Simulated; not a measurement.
# MoO3F− (SMILES [O]=[Mo-](=[O])(=[O])[F]) at wPBEh-D4/def2-TZVPP (Coulomb fitting set, core potential, damping of pbe0, paw set gaussian, 1 point charge, start density atoms)

Aim: the energy difference between two shapes of MoO3F− at wPBEh-D4/def2-TZVPP (Coulomb fitting set, core potential, damping of pbe0, paw set gaussian, 1 point charge, start density atoms), from 2 runs. 

The results are computed with an electronic-structure code.

3 further runs of the same task are left out: 2 for a known fault of the program, 1 set aside as unsound or not needed.

**1. The system as given**

The species is MoO3F− (5 atoms), meant as a singlet with charge -1. As SMILES, `[O]=[Mo-](=[O])(=[O])[F]`. The shape comes from GFN2-xTB, which is rough for such elements, and wasn't checked as a minimum.

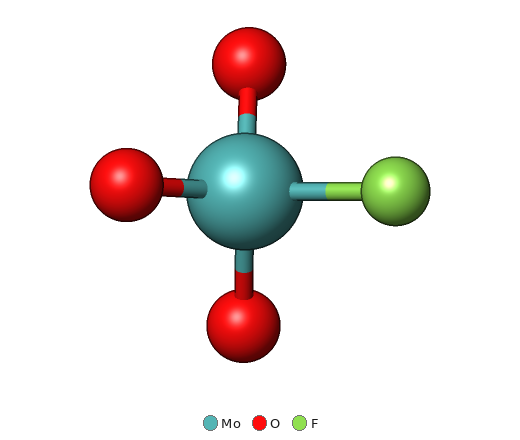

Viewed from a chosen angle; molybdenum teal, oxygen red, fluorine green.

**2. A single-point energy at wPBEh-D4/def2-TZVPP (Coulomb fitting set, core potential, damping of pbe0, paw set gaussian, 1 point charge, start density atoms)**

in.yaml

```yaml
crystal:
  periodic: [false, false, false]
  atoms:
    - {symbol: Mo, position_ang: [0.041450, 0.070700, 0.030300]}
    - {symbol: O, position_ang: [0.012280, -0.015060, 1.689110]}
    - {symbol: O, position_ang: [1.589010, 0.011560, -0.571660]}
    - {symbol: O, position_ang: [-0.801750, 1.382660, -0.542530]}
    - {symbol: F, position_ang: [-0.840990, -1.449860, -0.605210]}
basis:
  gaussian:
    orbitals: def2-TZVPP
    fitting: {mean_field: x2c-jfit}
    point_charges: [{charge: -0.5, position_ang: [3.2587, 1.5235, 2.3539]}]
total_charge: -1
hamiltonian: {xc: {name: wPBEh}, dispersion: {method: d4, functional: pbe0}}
scf: {omitted_lower_state_checks: [atomic_configurations, increment]}
output: {orbitals: {seedname: orbitals}}
```

The run is started by

```
$ dft run in.yaml --threads 1 --pin off --max-ram 3480MiB --events-out events.jsonl --progress --plain --runs-dir runs
```

The program printed:

```text
Warning: RAYON_NUM_THREADS=1 ignored (pool sized by the plan → 1); use --threads N
Functional definition: wPBEh
  name "wPBEh"
  parameter a = 0.25
  parameter omega = 0.11/bohr
  exchange = wpbe_x - a*pbe_x_sr(omega) + a*exact_x_sr(omega)
  correlation = pbe_c
these checks for a lower state are left out or cut short: increment
411 factors; integrals over basis functions are off by at most 9.9e-1 eV
411 factors; integrals over basis functions are off by at most 2.2e-7 eV
mean field evaluation 1: about -10702.0359 eV, gradient 8.8e1 eV
mean field evaluation 2: about -10568.7193 eV, gradient 2.9e2 eV
mean field evaluation 4: about -10714.5822 eV, gradient 9.9e0 eV
mean field evaluation 8: about -10714.7574 eV, gradient 1.1e-1 eV
mean field -10714.75455250 eV, -393.7599670831 hartree, gradient 7.7e-5 eV, S^2 0.000000; 0 other end points of the search recorded, 0 dependent functions left out
reference -10714.75462895 eV, -393.7599698924 hartree; 24, 24 occupied and 156, 156 virtual orbitals, 411 factors
Total energy: -10714.87964411 eV, -393.7645641147 hartree
Checks for a lower state left out: increment
```

Wall time 5.1 s (1 thread of Intel Xeon at 2.70GHz, shared host).

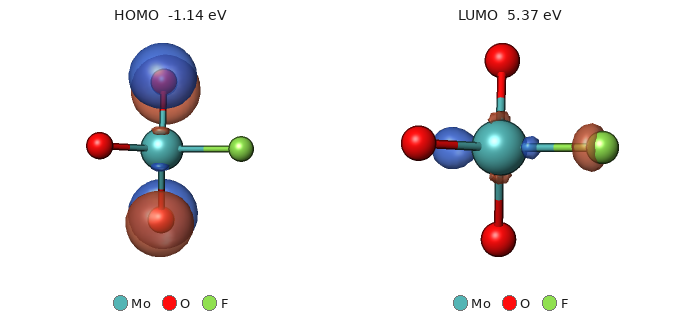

Frontier orbitals of this run, surfaces at ±0.2 Å^-3/2.

**3. The distorted shape**

in.yaml

```yaml
crystal:
  periodic: [false, false, false]
  atoms:
    - {symbol: Mo, position_ang: [0.086187, 0.069834, -0.026002]}
    - {symbol: O, position_ang: [0.056525, -0.008798, 1.771576]}
    - {symbol: O, position_ang: [1.573787, 0.005666, -0.570526]}
    - {symbol: O, position_ang: [-0.789773, 1.391518, -0.492874]}
    - {symbol: F, position_ang: [-0.894980, -1.501125, -0.375966]}
basis:
  gaussian:
    orbitals: def2-TZVPP
    fitting: {mean_field: x2c-jfit}
    point_charges: [{charge: -0.5, position_ang: [3.2587, 1.5235, 2.3539]}]
total_charge: -1
hamiltonian: {xc: {name: wPBEh}, dispersion: {method: d4, functional: pbe0}}
scf: {omitted_lower_state_checks: [atomic_configurations, increment]}
output: {orbitals: {seedname: orbitals}}
```

The run is started by

```
$ dft run in.yaml --threads 1 --pin off --max-ram 3480MiB --events-out events.jsonl --progress --plain --runs-dir runs
```

The program printed:

```text
Warning: RAYON_NUM_THREADS=1 ignored (pool sized by the plan → 1); use --threads N
Functional definition: wPBEh
  name "wPBEh"
  parameter a = 0.25
  parameter omega = 0.11/bohr
  exchange = wpbe_x - a*pbe_x_sr(omega) + a*exact_x_sr(omega)
  correlation = pbe_c
these checks for a lower state are left out or cut short: increment
411 factors; integrals over basis functions are off by at most 9.9e-1 eV
411 factors; integrals over basis functions are off by at most 2.2e-7 eV
mean field evaluation 1: about -10700.7452 eV, gradient 8.9e1 eV
mean field evaluation 2: about -10492.1818 eV, gradient 3.3e2 eV
mean field evaluation 4: about -10708.2041 eV, gradient 5.8e1 eV
mean field evaluation 8: about -10714.1242 eV, gradient 9.4e-1 eV
mean field evaluation 16: about -10714.1223 eV, gradient 7.5e-5 eV
mean field -10714.12229064 eV, -393.7367318883 hartree, gradient 7.5e-5 eV, S^2 0.000000; 0 other end points of the search recorded, 0 dependent functions left out
reference -10714.12236759 eV, -393.7367347161 hartree; 24, 24 occupied and 156, 156 virtual orbitals, 411 factors
Total energy: -10714.24663156 eV, -393.7413013327 hartree
Checks for a lower state left out: increment
```

Run time: 8.4 s. Hardware: 1 thread of Intel Xeon at 2.70GHz, shared host.

**4. What came out**

At wPBEh-D4/def2-TZVPP (Coulomb fitting set, core potential, damping of pbe0, paw set gaussian, 1 point charge, start density atoms):

| quantity | value |
| --- | --- |
| first shape: total energy | -393.76456 Eh |
| first shape: HOMO–LUMO gap (to an unbound level, set by the basis) | 6.50 eV |
| first shape: dispersion energy | -12.06 kJ/mol |
| distorted shape: total energy | -393.74130 Eh |
| distorted shape: HOMO–LUMO gap (to an unbound level, set by the basis) | 5.43 eV |
| distorted shape: dispersion energy | -11.99 kJ/mol |
| energy change with the atoms displaced | 0.633 eV |

What this shows: With the atoms displaced the energy rises by 0.63 eV (14.6 kcal/mol). The first shape isn't relaxed at this level, so the change isn't measured from a minimum.
